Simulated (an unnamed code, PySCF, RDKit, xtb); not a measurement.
# C6H12Cl4Si4: which of the isomers drawn lies lowest?, part 2 of 3

A sample of isomers of C6H12Cl4Si4 is drawn. Aim: find which of them has the lowest free energy at 298.15 K, then its properties. The sample is small against all isomers, and the most stable one of this formula need not be in it. One structure proposed beforehand is put among the starts (marked given), to see whether the search confirms or beats it.

xtb, the unnamed code and PySCF; isolated molecules. The steps go on from the part before.

## Step 7: Are they minima? Harmonic frequencies

The lowest few in one piece go on as finalists. In this search the thermal terms come from GFN2-xTB at its own nearest minimum. The first, c948a:

The input, start.xyz:

```xyz
26
c948a
C     -1.205200     1.702413    -0.567485
C      1.253111     0.309079    -1.734056
C     -1.284558    -1.295737    -1.159191
C      1.205210    -1.702424     0.567437
C     -1.253055    -0.309111     1.734084
C      1.284499     1.295786     1.159212
Cl    -3.976718     0.103719     0.007996
Cl     1.415688     3.513940    -1.213749
Cl     1.246996    -2.857144    -2.471204
Cl     1.314035    -0.760507     3.676964
Si    -1.890204     0.049287     0.003769
Si     0.672902     1.670240    -0.576910
Si     0.592749    -1.358047    -1.174595
Si     0.624564    -0.361476     1.747734
H     -1.581291     1.934260    -1.580273
H     -1.563044     2.507260     0.099676
H      0.911885     0.521275    -2.763362
H      2.357489     0.285106    -1.760697
H     -1.661767    -1.106270    -2.180343
H     -1.689568    -2.274277    -0.843978
H      2.308908    -1.754860     0.573304
H      0.835442    -2.686703     0.907145
H     -1.611576     0.467197     2.433901
H     -1.657630    -1.273685     2.090248
H      0.961822     2.094815     1.850854
H      2.389321     1.285885     1.173528
```

Started as:

```sh
$ xtb start.xyz --gfn 2 --ohess tight
```

The log of the run, cut to the lines that bear on the results:

```text
[...]
         ::                     SUMMARY                     ::
         :::::::::::::::::::::::::::::::::::::::::::::::::::::
         :: total energy             -44.248650801204 Eh    ::
         :: gradient norm              0.000086100423 Eh/a0 ::
         :: HOMO-LUMO gap              5.824222468587 eV    ::
         ::.................................................::
         :: SCC energy               -44.617325294927 Eh    ::
         :: -> isotropic ES            0.088123452443 Eh    ::
         :: -> anisotropic ES          0.001311450082 Eh    ::
         :: -> anisotropic XC          0.009750344651 Eh    ::
         :: -> dispersion             -0.038105543092 Eh    ::
         :: repulsion energy           0.368674493723 Eh    ::
         :: add. restraining           0.000000000000 Eh    ::
         :: total charge              -0.000000000000 e     ::
         :::::::::::::::::::::::::::::::::::::::::::::::::::::
[...]
          | TOTAL ENERGY              -44.248650801214 Eh   |
          | TOTAL ENTHALPY            -44.057081558714 Eh   |
          | TOTAL FREE ENERGY         -44.121232393491 Eh   |
          | GRADIENT NORM               0.000086032772 Eh/α |
[...]
```

## Step 8: Zero-point energy and free-energy terms

As xtb prints them, at 298.15 K, with its own treatment of low modes:

```tsv
label	SMILES	spin	lowest mode (cm⁻¹)	zero-point (kcal/mol)	G − E (kcal/mol)
c948a	Cl[Si@]12C[Si@]3(Cl)C[Si@](Cl)(C1)C[Si@](Cl)(C2)C3	singlet	79	107.9	80.0
c160b	Cl[Si]1(Cl)C[Si@@]2(Cl)C[Si@@H]3C[Si@@](Cl)(C[C@@H]31)C2	singlet	41	107.0	77.9
c723a	Cl[Si@@H]1C[Si@]2(Cl)C[Si@@]3(Cl)C[C@@H]1[Si@](Cl)(C3)C2	singlet	48	107.1	77.9
```

## Step 9: The final energy

Each finalist gets a single point at PBE0-D4/def2-TZVP.

c948a, PBE0-D4/def2-TZVP:

The input, input.yaml:

```yaml
crystal:
  periodic: [false, false, false]
  atoms:
    - {symbol: C, position_ang: [-1.205200, 1.702413, -0.567485]}
    - {symbol: C, position_ang: [1.253111, 0.309079, -1.734056]}
    - {symbol: C, position_ang: [-1.284558, -1.295737, -1.159191]}
    - {symbol: C, position_ang: [1.205210, -1.702424, 0.567437]}
    - {symbol: C, position_ang: [-1.253055, -0.309111, 1.734084]}
    - {symbol: C, position_ang: [1.284499, 1.295786, 1.159212]}
    - {symbol: Cl, position_ang: [-3.976718, 0.103719, 0.007996]}
    - {symbol: Cl, position_ang: [1.415688, 3.513940, -1.213749]}
    - {symbol: Cl, position_ang: [1.246996, -2.857144, -2.471204]}
    - {symbol: Cl, position_ang: [1.314035, -0.760507, 3.676964]}
    - {symbol: Si, position_ang: [-1.890204, 0.049287, 0.003769]}
    - {symbol: Si, position_ang: [0.672902, 1.670240, -0.576910]}
    - {symbol: Si, position_ang: [0.592749, -1.358047, -1.174595]}
    - {symbol: Si, position_ang: [0.624564, -0.361476, 1.747734]}
    - {symbol: H, position_ang: [-1.581291, 1.934260, -1.580273]}
    - {symbol: H, position_ang: [-1.563044, 2.507260, 0.099676]}
    - {symbol: H, position_ang: [0.911885, 0.521275, -2.763362]}
    - {symbol: H, position_ang: [2.357489, 0.285106, -1.760697]}
    - {symbol: H, position_ang: [-1.661767, -1.106270, -2.180343]}
    - {symbol: H, position_ang: [-1.689568, -2.274277, -0.843978]}
    - {symbol: H, position_ang: [2.308908, -1.754860, 0.573304]}
    - {symbol: H, position_ang: [0.835442, -2.686703, 0.907145]}
    - {symbol: H, position_ang: [-1.611576, 0.467197, 2.433901]}
    - {symbol: H, position_ang: [-1.657630, -1.273685, 2.090248]}
    - {symbol: H, position_ang: [0.961822, 2.094815, 1.850854]}
    - {symbol: H, position_ang: [2.389321, 1.285885, 1.173528]}
basis:
  gaussian: {orbitals: def2-TZVP}
hamiltonian: {xc: pbe0, dispersion: d4}
```

Started as:

```sh
$ dft run input.yaml --threads 8 --pin off --max-ram 13920MiB --events-out events.jsonl --progress --plain --runs-dir runs
```

The log of the run, cut to the lines that bear on the results:

```text
Warning: RAYON_NUM_THREADS=8 ignored (pool sized by the plan → 8); use --threads N
Functional definition: PBE0
  name "PBE0"
[...]
3752 factors; their error is unknown
[...]
mean field -87997.38691877 eV, -3233.8443224937 hartree, gradient 8.1e-5 eV, S^2 0.000000; 0 other end points of the search recorded, 0 dependent functions left out
reference -87997.38696765 eV, -3233.8443242901 hartree; 86, 86 occupied and 468, 468 virtual orbitals, 3752 factors
Total energy: -87998.64461927 eV, -3233.8905421344 hartree
```

Wall time 29 s (8 threads of Arm Neoverse V1, shared host); peak memory 3.4 GiB.

## Step 10: c160b at PBE0-D4/def2-TZVP

The input, input.yaml:

```yaml
basis:
  gaussian:
    orbitals: def2-TZVP
crystal:
  periodic: [false, false, false]
  atoms:
    - {symbol: C, position_ang: [-1.206673, 0.442928, 1.566008]}
    - {symbol: C, position_ang: [-0.508449, -2.478460, 2.246049]}
    - {symbol: C, position_ang: [1.328807, -2.050761, -0.245736]}
    - {symbol: C, position_ang: [1.155115, -0.490362, -0.287561]}
    - {symbol: C, position_ang: [-1.513887, -1.717554, -0.527776]}
    - {symbol: C, position_ang: [1.519405, -0.214295, 2.775686]}
    - {symbol: Cl, position_ang: [1.799506, 2.385460, 0.913775]}
    - {symbol: Cl, position_ang: [-1.068115, -0.456896, 4.697540]}
    - {symbol: Cl, position_ang: [-0.411792, -4.822146, 0.000084]}
    - {symbol: Cl, position_ang: [4.137021, -0.032287, 0.884670]}
    - {symbol: Si, position_ang: [-0.727422, -0.026462, -0.207727]}
    - {symbol: Si, position_ang: [-0.305622, -0.681412, 2.764574]}
    - {symbol: Si, position_ang: [-0.285298, -2.781966, 0.405521]}
    - {symbol: Si, position_ang: [2.101835, 0.331118, 1.087960]}
    - {symbol: H, position_ang: [-1.071925, 1.038073, -1.194077]}
    - {symbol: H, position_ang: [-0.955449, 1.494323, 1.789833]}
    - {symbol: H, position_ang: [-2.300365, 0.335181, 1.678249]}
    - {symbol: H, position_ang: [-1.531140, -2.802933, 2.514997]}
    - {symbol: H, position_ang: [0.182928, -3.109913, 2.832398]}
    - {symbol: H, position_ang: [2.221469, -2.372107, 0.320932]}
    - {symbol: H, position_ang: [1.479762, -2.438165, -1.268282]}
    - {symbol: H, position_ang: [1.560501, -0.081454, -1.231328]}
    - {symbol: H, position_ang: [-1.493057, -1.972706, -1.601981]}
    - {symbol: H, position_ang: [-2.554065, -1.791710, -0.171195]}
    - {symbol: H, position_ang: [1.689278, 0.614595, 3.484562]}
    - {symbol: H, position_ang: [2.124585, -1.066842, 3.129927]}
hamiltonian:
  xc: {name: PBE0}
  dispersion: d4
```

Started as:

```sh
$ dft run input.yaml --threads 8 --pin off --max-ram 13920MiB --events-out events.jsonl --progress --plain --runs-dir runs
```

The log of the run, cut to the lines that bear on the results:

```text
Warning: RAYON_NUM_THREADS=8 ignored (pool sized by the plan → 8); use --threads N
[... 2 set-up lines as earlier in the session ...]
[...]
3752 factors; their error is unknown
[...]
mean field -87996.19828913 eV, -3233.8006411602 hartree, gradient 4.5e-5 eV, S^2 0.000000; 0 other end points of the search recorded, 0 dependent functions left out
reference -87996.19833754 eV, -3233.8006429390 hartree; 86, 86 occupied and 468, 468 virtual orbitals, 3752 factors
Total energy: -87997.47366986 eV, -3233.8475105374 hartree
```

Run time: 28 s. Hardware: 8 threads of Arm Neoverse V1, shared host; peak memory 3.4 GiB.

## Step 11: Putting it together

Energies in kcal/mol from c948a; G adds the thermal terms to the PBE0-D4/def2-TZVP energy. The columns left of the relaxed level are at the tight-binding geometries.

```tsv
label	SMILES	spin	GFN2-xTB	HF/STO-3G	r2SCAN-D4/def2-SVP	r2SCAN-D4/def2-SVP, relaxed	PBE0-D4/def2-TZVP	G	share at equilibrium
c948a	Cl[Si@]12C[Si@]3(Cl)C[Si@](Cl)(C1)C[Si@](Cl)(C2)C3	singlet	0.0	0.0	0.0	0.0	0.0	0.0	100.0 %
c723a	Cl[Si@@H]1C[Si@]2(Cl)C[Si@@]3(Cl)C[C@@H]1[Si@](Cl)(C3)C2	singlet	3.4	28.7	26.5	25.7	27.0	24.9	< 0.1 %
c160b	Cl[Si]1(Cl)C[Si@@]2(Cl)C[Si@@H]3C[Si@@](Cl)(C[C@@H]31)C2	singlet	6.7	29.6	25.7	25.2	27.0	24.9	< 0.1 %
```

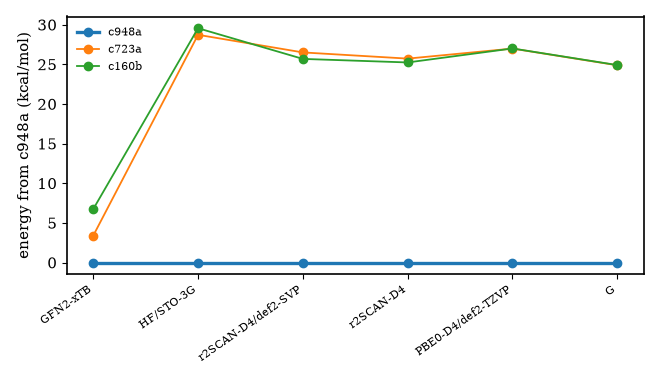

The finalists at each level, measured from c948a.

Lowest found: c948a, `Cl[Si@]12C[Si@]3(Cl)C[Si@](Cl)(C1)C[Si@](Cl)(C2)C3`, a singlet. Some bond lengths: C1–Si11 1.878 Å, C3–Si11 1.878 Å, C5–Si11 1.878 Å, Cl7–Si11 2.087 Å, C1–Si12 1.878 Å, C2–Si12 1.878 Å, C6–Si12 1.878 Å, Cl8–Si12 2.087 Å, C2–Si13 1.878 Å, C3–Si13 1.878 Å, C4–Si13 1.878 Å, Cl9–Si13 2.087 Å, C4–Si14 1.878 Å, C5–Si14 1.878 Å, C6–Si14 1.878 Å, Cl10–Si14 2.087 Å. Some angles: C1–Si11–C3 108.9°, C1–Si11–C5 108.9°, C1–Si11–Cl7 110.0°, C3–Si11–C5 108.9°, C3–Si11–Cl7 110.0°, C5–Si11–Cl7 110.0°, Si11–C1–Si12 110.6°, Si11–C3–Si13 110.6°, Si11–C5–Si14 110.6°, C1–Si12–C2 108.9°.

```xyz
26

C    -1.2052    1.7024   -0.5675
C     1.2531    0.3091   -1.7341
C    -1.2846   -1.2957   -1.1592
C     1.2052   -1.7024    0.5674
C    -1.2531   -0.3091    1.7341
C     1.2845    1.2958    1.1592
Cl   -3.9767    0.1037    0.0080
Cl    1.4157    3.5139   -1.2137
Cl    1.2470   -2.8571   -2.4712
Cl    1.3140   -0.7605    3.6770
Si   -1.8902    0.0493    0.0038
Si    0.6729    1.6702   -0.5769
Si    0.5927   -1.3580   -1.1746
Si    0.6246   -0.3615    1.7477
H    -1.5813    1.9343   -1.5803
H    -1.5630    2.5073    0.0997
H     0.9119    0.5213   -2.7634
H     2.3575    0.2851   -1.7607
H    -1.6618   -1.1063   -2.1803
H    -1.6896   -2.2743   -0.8440
H     2.3089   -1.7549    0.5733
H     0.8354   -2.6867    0.9071
H    -1.6116    0.4672    2.4339
H    -1.6576   -1.2737    2.0902
H     0.9618    2.0948    1.8509
H     2.3893    1.2859    1.1735
```

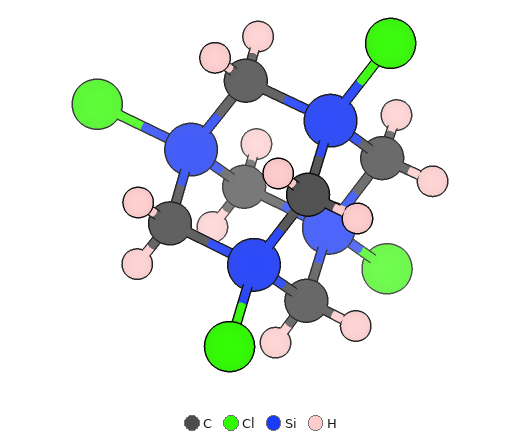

The lowest structure found, seen from a chosen angle (carbon dark grey, chlorine green, silicon blue, hydrogen pink).

## Step 12: Density, orbitals and dipole (PBE0/def2-SVP)

The input, input.yaml:

```yaml
crystal:
  periodic: [false, false, false]
  atoms:
    - symbol: C
      position_ang: [-1.205200, 1.702413, -0.567485]
    - symbol: C
      position_ang: [1.253111, 0.309079, -1.734056]
    - symbol: C
      position_ang: [-1.284558, -1.295737, -1.159191]
    - symbol: C
      position_ang: [1.205210, -1.702424, 0.567437]
    - symbol: C
      position_ang: [-1.253055, -0.309111, 1.734084]
    - symbol: C
      position_ang: [1.284499, 1.295786, 1.159212]
    - symbol: Cl
      position_ang: [-3.976718, 0.103719, 0.007996]
    - symbol: Cl
      position_ang: [1.415688, 3.513940, -1.213749]
    - symbol: Cl
      position_ang: [1.246996, -2.857144, -2.471204]
    - symbol: Cl
      position_ang: [1.314035, -0.760507, 3.676964]
    - symbol: Si
      position_ang: [-1.890204, 0.049287, 0.003769]
    - symbol: Si
      position_ang: [0.672902, 1.670240, -0.576910]
    - symbol: Si
      position_ang: [0.592749, -1.358047, -1.174595]
    - symbol: Si
      position_ang: [0.624564, -0.361476, 1.747734]
    - symbol: H
      position_ang: [-1.581291, 1.934260, -1.580273]
    - symbol: H
      position_ang: [-1.563044, 2.507260, 0.099676]
    - symbol: H
      position_ang: [0.911885, 0.521275, -2.763362]
    - symbol: H
      position_ang: [2.357489, 0.285106, -1.760697]
    - symbol: H
      position_ang: [-1.661767, -1.106270, -2.180343]
    - symbol: H
      position_ang: [-1.689568, -2.274277, -0.843978]
    - symbol: H
      position_ang: [2.308908, -1.754860, 0.573304]
    - symbol: H
      position_ang: [0.835442, -2.686703, 0.907145]
    - symbol: H
      position_ang: [-1.611576, 0.467197, 2.433901]
    - symbol: H
      position_ang: [-1.657630, -1.273685, 2.090248]
    - symbol: H
      position_ang: [0.961822, 2.094815, 1.850854]
    - symbol: H
      position_ang: [2.389321, 1.285885, 1.173528]
basis:
  gaussian:
    orbitals: def2-SVP
hamiltonian:
  xc: pbe0
output: {forces: true, orbitals: {seedname: orbitals}}
```

Started as:

```sh
$ dft run input.yaml --threads 8 --pin off --max-ram 13920MiB --events-out events.jsonl --progress --plain --runs-dir runs
```

The log of the run, cut to the lines that bear on the results:

```text
Warning: RAYON_NUM_THREADS=8 ignored (pool sized by the plan → 8); use --threads N
[... 2 set-up lines as earlier in the session ...]
[...]
2808 factors; integrals over basis functions are off by at most 1.2e-3 eV
[...]
mean field -87962.10400839 eV, -3232.5476994529 hartree, gradient 1.2e-5 eV, S^2 0.000000; 0 other end points of the search recorded, 0 dependent functions left out
[...]
Atom 21 at     0.835442    -2.686703     0.907145 Å, force     0.003592     0.043950    -0.015052 eV/Å
Atom 22 at    -1.611576     0.467197     2.433901 Å, force     0.020463    -0.023101    -0.034925 eV/Å
Atom 23 at    -1.657630    -1.273685     2.090248 Å, force     0.021962     0.033577    -0.023724 eV/Å
Atom 24 at     0.961822     2.094815     1.850854 Å, force     0.001536    -0.035081    -0.030632 eV/Å
Atom 25 at     2.389321     1.285885     1.173528 Å, force    -0.044961    -0.008770    -0.008597 eV/Å
Dipole moment:     0.000005    -0.000002    -0.000005 e Å
```

Run time: 12 s. Hardware: 8 threads of Arm Neoverse V1, shared host; peak memory 1.6 GiB.

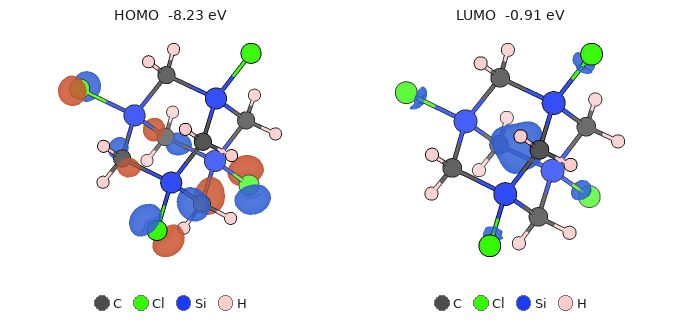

Frontier orbitals of this run, surfaces at ±0.2 Å^-3/2.

## Step 13: Electronic excitations (TD-PBE0/def2-SVPD)

An in-house driver calls PySCF's response routines at TD-PBE0/def2-SVPD; it has no typed input.

The log of the run:

```text
coarse grid: 26952 points
cycle   1  E = -3232.0995615027  dE =  1.639e+00  |g| = 7.483e-01  |ddm| = 9.229e+00
cycle   2  E = -3232.1027086723  dE = -3.147e-03  |g| = 7.364e-01  |ddm| = 2.803e+00
cycle   3  E = -3232.2450850012  dE = -1.424e-01  |g| = 3.992e-02  |ddm| = 1.368e+00
cycle   4  E = -3232.2452821384  dE = -1.971e-04  |g| = 3.112e-02  |ddm| = 1.196e-01
cycle   5  E = -3232.2455434782  dE = -2.613e-04  |g| = 5.824e-03  |ddm| = 6.725e-02
cycle   6  E = -3232.2455532108  dE = -9.733e-06  |g| = 1.184e-03  |ddm| = 1.814e-02
final grid: 226400 points
cycle   7  E = -3232.6006209666  dE = -5.899e-05  |g| = 8.170e-03  |ddm| = 1.895e-01
cycle   8  E = -3232.6006152555  dE =  5.711e-06  |g| = 9.492e-03  |ddm| = 2.797e-02
cycle   9  E = -3232.6006383644  dE = -2.311e-05  |g| = 1.183e-03  |ddm| = 1.391e-02
cycle  10  E = -3232.6006387634  dE = -3.990e-07  |g| = 1.409e-04  |ddm| = 2.809e-03
cycle  11  E = -3232.6006387689  dE = -5.565e-09  |g| = 5.133e-05  |ddm| = 5.557e-04
cycle  12  E = -3232.6006387697  dE = -7.476e-10  |g| = 4.595e-06  |ddm| = 1.443e-04
converged SCF energy = -3232.6006387697

Static polarisability (au): isotropic 210.621, principal 210.619 210.622 210.622

Singlet excitations
state   eV       nm        f      main configurations
  1   6.1153    202.7   0.00000   H->L 0.63, H-1->L 0.35
  2   6.1154    202.7   0.00000   H-1->L 0.63, H->L 0.35
  3   6.1154    202.7   0.00000   H-2->L 0.98
  4   6.7744    183.0   0.05937   H-3->L 0.57, H-5->L 0.36
  5   6.7744    183.0   0.05939   H-5->L 0.46, H-3->L 0.40, H-4->L 0.11
  6   6.7745    183.0   0.05939   H-4->L 0.82, H-5->L 0.15
  7   7.1641    173.1   0.00000   H-6->L 0.56, H-7->L 0.28
  8   7.1641    173.1   0.00000   H-7->L 0.56, H-6->L 0.28

Triplet excitations (Tamm-Dancoff, eV): 5.8887 5.8888 5.8888
```

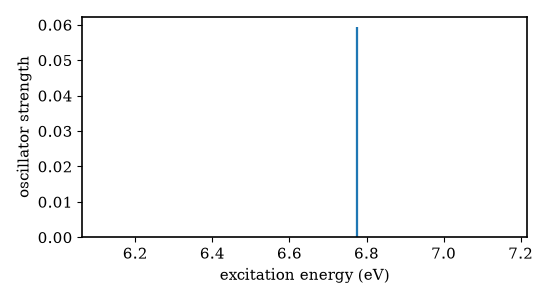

Vertical excitations as sticks.

The roots found:

```tsv
excited state	energy (eV)	strength
1	6.115	0.0000
2	6.115	0.0000
3	6.115	0.0000
4	6.774	0.0594
5	6.774	0.0594
6	6.774	0.0594
7	7.164	0.0000
8	7.164	0.0000
```

## Step 14: NMR shieldings (GIAO PBE0/pcSseg-1)

An in-house driver calls PySCF's response routines at GIAO PBE0/pcSseg-1; it has no typed input.

The log of the run:

```text
coarse grid: 26952 points
cycle   1  E = -3233.2722673964  dE =  1.750e+00  |g| = 7.987e-01  |ddm| = 5.156e+00
cycle   2  E = -3233.2750811153  dE = -2.814e-03  |g| = 8.069e-01  |ddm| = 1.511e+00
cycle   3  E = -3233.4321827621  dE = -1.571e-01  |g| = 2.734e-02  |ddm| = 7.674e-01
cycle   4  E = -3233.4322855443  dE = -1.028e-04  |g| = 1.935e-02  |ddm| = 5.053e-02
cycle   5  E = -3233.4323706633  dE = -8.512e-05  |g| = 5.311e-03  |ddm| = 2.621e-02
cycle   6  E = -3233.4323767701  dE = -6.107e-06  |g| = 2.202e-03  |ddm| = 9.631e-03
final grid: 226400 points
cycle   7  E = -3233.5060479801  dE = -7.124e-05  |g| = 8.768e-03  |ddm| = 4.616e-02
cycle   8  E = -3233.5060458705  dE =  2.110e-06  |g| = 8.669e-03  |ddm| = 1.414e-02
cycle   9  E = -3233.5060635555  dE = -1.769e-05  |g| = 1.132e-03  |ddm| = 7.299e-03
cycle  10  E = -3233.5060637865  dE = -2.310e-07  |g| = 4.396e-04  |ddm| = 1.741e-03
cycle  11  E = -3233.5060638394  dE = -5.286e-08  |g| = 4.281e-05  |ddm| = 6.200e-04
cycle  12  E = -3233.5060638397  dE = -3.402e-10  |g| = 1.179e-05  |ddm| = 6.777e-05
converged SCF energy = -3233.5060638397

GIAO shielding tensors (ppm)
atom      isotropic    diamagn.    paramagn.     s11        s22        s33       span
  0 C      169.146     260.841     -91.695    149.236    177.564    180.640     31.404
  1 C      169.149     260.843     -91.694    149.238    177.564    180.643     31.405
  2 C      169.149     260.844     -91.695    149.236    177.566    180.645     31.409
  3 C      169.152     260.846     -91.694    149.239    177.567    180.650     31.410
  4 C      169.153     260.848     -91.696    149.236    177.568    180.654     31.419
  5 C      169.146     260.843     -91.697    149.234    177.562    180.642     31.408
  6 Cl     886.059    1147.583    -261.524    834.804    834.805    988.568    153.763
  7 Cl     886.046    1147.584    -261.537    834.795    834.801    988.542    153.747
  8 Cl     886.040    1147.583    -261.543    834.791    834.795    988.536    153.745
  9 Cl     886.054    1147.583    -261.529    834.795    834.800    988.568    153.773
 10 Si     321.833     879.221    -557.388    306.452    306.465    352.583     46.131
 11 Si     321.844     879.223    -557.379    306.459    306.464    352.608     46.149
 12 Si     321.846     879.222    -557.376    306.455    306.465    352.617     46.162
 13 Si     321.849     879.221    -557.372    306.463    306.471    352.614     46.150
 14 H       30.699      30.701      -0.002     26.111     29.318     36.669     10.558
 15 H       30.699      30.701      -0.001     26.111     29.318     36.669     10.559
 16 H       30.699      30.701      -0.002     26.111     29.318     36.670     10.559
 17 H       30.699      30.701      -0.002     26.111     29.317     36.669     10.558
 18 H       30.699      30.701      -0.002     26.111     29.318     36.669     10.558
 19 H       30.699      30.701      -0.002     26.111     29.318     36.670     10.559
 20 H       30.699      30.700      -0.001     26.111     29.318     36.669     10.559
 21 H       30.699      30.701      -0.002     26.110     29.317     36.670     10.559
 22 H       30.699      30.701      -0.002     26.110     29.318     36.670     10.559
 23 H       30.699      30.701      -0.002     26.110     29.317     36.669     10.559
 24 H       30.699      30.701      -0.002     26.111     29.318     36.669     10.558
 25 H       30.699      30.701      -0.002     26.110     29.318     36.670     10.559
```

Isotropic shieldings, averaged over atoms that the bond graph makes equivalent (absolute, not shifts):

```tsv
atoms	shielding (ppm)
C1, C2, C3, C4, C5, C6	169.1
Cl7, Cl8, Cl9, Cl10	886.0
Si11, Si12, Si13, Si14	321.8
H15, H16, H17, H18, H19, H20, H21, H22, H23, H24, H25, H26	30.70
```

(Continued in part 3 of 3.)
